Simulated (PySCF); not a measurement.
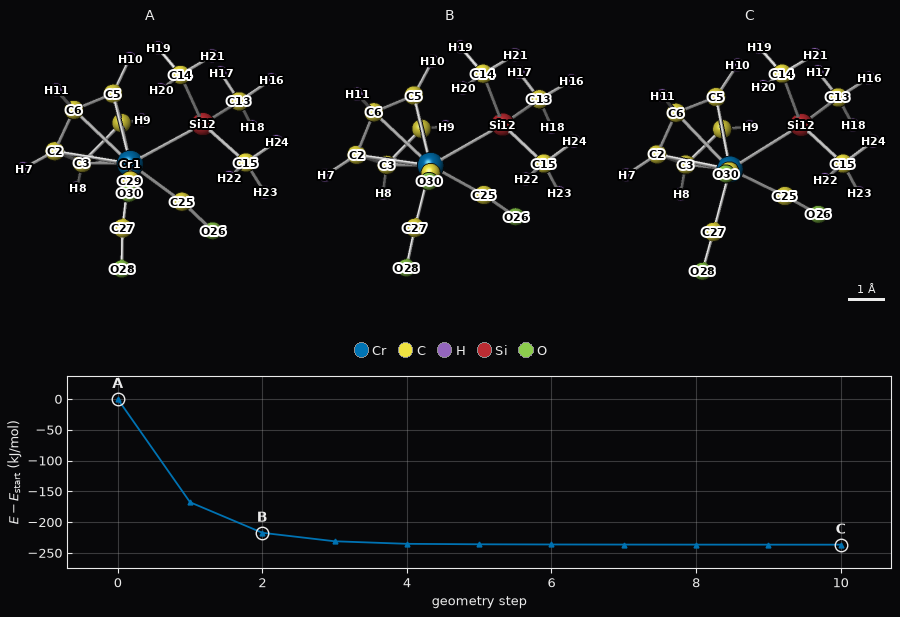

Frames of a relaxation of C₁₁H₁₄CrO₃Si, marked on the history of the run. A ball-and-stick model, seen at a tilt.

The start comes from GFN2-xTB. Its atoms were then displaced at random by about 0.03 Å.

All numbers below come from PBE0-D3(BJ)/def2-SVP geometry optimisation, gas phase in PySCF. 

What happens along the run?

The largest move after the best rigid fit is that of an O atom, 0.62 Å. By element the largest moves are O 0.62 Å, H 0.35 Å, C 0.34 Å, Cr 0.16 Å, Si 0.05 Å. Near-neighbour distances that change, for instance: C–C 1.925 → 2.365 Å, C–C 2.018 → 2.378 Å, C–C 1.567 → 1.418 Å, C–Cr 2.281 → 2.161 Å. Bond angles that change, for instance: Cr–C–H 135.0° → 123.9°, C–C–H 135.2° → 125.9°, H–C–H 98.8° → 107.6°. After 10 geometry steps the energy has fallen by 236.4 kJ/mol. From step 0 to 2: an O atom moves most (0.52 Å), energy −217.1 kJ/mol. From step 2 to 10: an O atom moves most (0.23 Å), energy −19.3 kJ/mol.

```csv
step,"E − E(0), kJ/mol"
0,0.00
1,-167.55
2,-217.14
3,-230.91
4,-235.06
5,-235.81
6,-236.12
7,-236.26
8,-236.36
9,-236.40
10,-236.43
```

The PBE0-D3(BJ)/def2-SVP geometry optimisation behind this (30 atoms in its input) took 6.4 min of wall time on 2 threads of AMD EPYC 9R45, with a peak memory of 3.2 GiB. The host was shared, so the time is rough.
